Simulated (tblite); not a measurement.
# Frequency calculation of C6H10BClSi

C6H10BClSi, computed with GFN2-xTB harmonic vibrations, gas phase (tblite 0.8.0).

It belongs to a series of runs on one base structure; here: H on C replaced by BMe2.

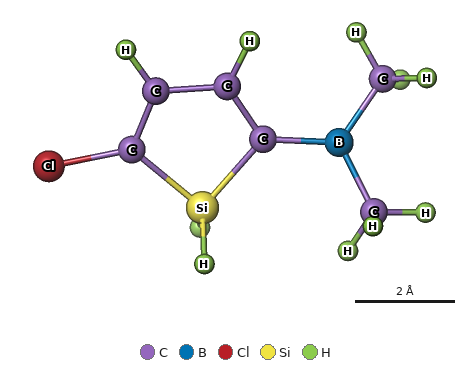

The structure (ball-and-stick view, seen on its broad side). Bond lengths as drawn: B–C 1.54 to 1.58 Å, C–C 1.34 to 1.45 Å, C–Cl 1.71 Å, C–H 1.08 to 1.09 Å, C–Si 1.90 Å and H–Si 1.46 Å.

**The input**
```
{"job": {"kind": "ir", "xc": "GFN2-xTB", "basis": "xTB"}, "charge": 0, "multiplicity": 1}
C     -2.234850    -1.194259     0.309670
B     -1.283687    -0.004183    -0.107896
C     -1.900440     1.294572    -0.766432
C      0.244562    -0.079487     0.084648
C      0.880550    -0.770403     1.063794
C      2.324325    -0.731410     1.124223
C      2.902976     0.022345     0.176795
Cl     4.601028     0.196133     0.027440
Si     1.572854     0.813395    -0.931342
H     -3.149808    -0.840723     0.781825
H     -2.547621    -1.728752    -0.587788
H     -1.774231    -1.927508     0.966960
H     -1.901873     2.105898    -0.038100
H     -2.926705     1.171942    -1.104578
H     -1.303481     1.646004    -1.606463
H      0.350563    -1.333273     1.820275
H      2.860072    -1.282125     1.883273
H      1.572008     2.267930    -0.781456
H      1.703956     0.383154    -2.322309
```

The first line tells a small driver script what to run in tblite; the rest is the geometry in Å.

Machine: 1 CPU thread, shared host.

Launch command:
```bash
OMP_NUM_THREADS=1 python <driver script> task.json out
```

**What the program printed**
```
mode    cm-1     km/mol
  1      28.9      0.18
  2      34.5      0.74
  3      66.3      0.33
  4      80.4      2.26
  5     115.3      0.59
  6     188.2      0.70
  7     225.4      1.08
  8     237.8      1.49
  9     267.3      0.08
 10     344.7      2.86
 11     357.4      2.37
 12     379.7      1.18
 13     384.0      0.48
 14     515.2     16.04
 15     526.2     81.37
 16     544.7      1.47
 17     570.1     14.59
 18     607.5     83.19
 19     654.8     52.57
 20     718.3      2.11
 21     743.6    165.16
 22     814.8     19.30
 23     830.8     54.33
 24     858.9     14.00
 25     870.4     96.07
 26     887.1     11.05
 27     948.3     26.30
 28     977.4     35.66
 29    1072.4     34.79
 30    1138.6    119.99
 31    1220.2    275.20
 32    1228.1     50.35
 33    1275.6      9.40
 34    1382.4     38.09
 35    1388.0     17.70
 36    1487.9     63.40
 37    1488.9     35.70
 38    1491.1      0.62
 39    1494.2    112.67
 40    1497.6    105.36
 41    1588.0      6.17
 42    2270.3    300.88
 43    2274.0    199.80
 44    2996.8      1.60
 45    2999.9     50.12
 46    3017.7     23.00
 47    3021.7     43.23
 48    3035.5     33.04
 49    3037.4     44.08
 50    3052.5     44.71
 51    3076.3     36.67
```

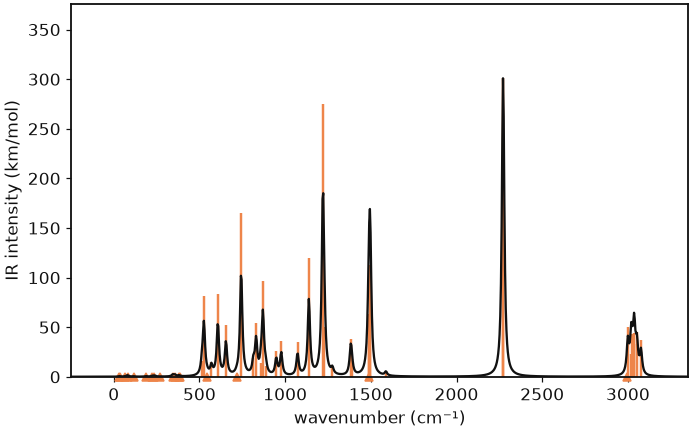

Harmonic infrared spectrum, unscaled: sticks (degenerate modes added up, dark ones marked on the axis) with a Lorentzian envelope of 16 cm⁻¹ full width, scaled to the tallest stick. 51 modes from 29 to 3076 cm⁻¹, none imaginary. The strongest line is at 2270 cm⁻¹ (301 km/mol).

**Key numbers**

```csv
quantity,value
outcome,converged
total energy,−691.0324 eV
zero-point energy,86.2220 kcal/mol
wall time,0.8 s
peak memory,0.18 GiB
```

Hardware: one thread of Arm Neoverse V2. The machine was shared with other jobs.
